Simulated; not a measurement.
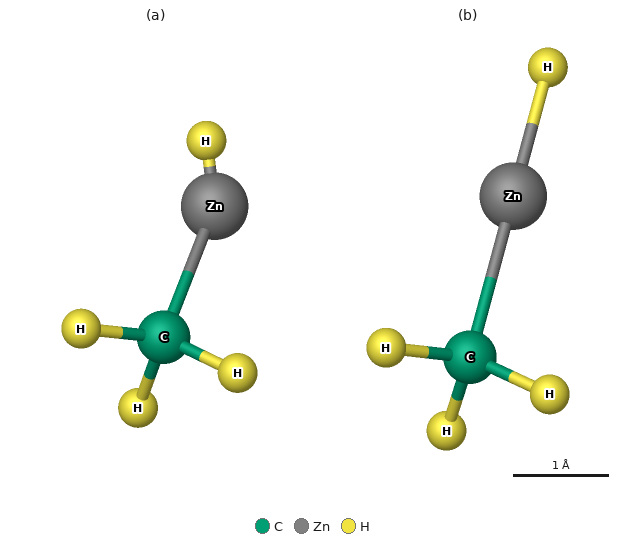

The structure of CH4Zn (coarse preliminary run) before (left) and after (right) a relaxation, at one scale.

Style: ball-and-stick. Shown from a free direction.

The start comes from a force field.

These are results of RKS PBE-D4/def2-SVP, not measurements. Set-up: force threshold 0.03 eV/Å; at most 200 steps.

Summarise the run.

An H atom moves most after the best rigid fit: 0.97 Å. By element the largest moves are H 0.97 Å, Zn 0.25 Å, C 0.22 Å. Among the contacts that change: H–Zn 0.695 → 1.552 Å, C–Zn 1.778 → 1.944 Å, C–H 1.025 → 1.110 Å, C–H 1.058 → 1.110 Å. Bond angles that change, for instance: C–Zn–H 136.7° → 180.0°, Zn–C–H 99.2° → 111.5°, Zn–C–H 119.7° → 111.5°. Over 7 geometry steps the energy falls by 2448.5 kJ/mol. Largest force component: 120 eV/Å at the start, 0.0048 eV/Å at the end.

The run behind this (6 atoms in its input) needed 4 s on 4 threads of Arm Neoverse V2. Command: `dft run in.yaml --threads 4 --pin off --events-out ev --progress --plain --max-ram 10444MiB`. The host was shared, so the time is rough. The program was a development build.
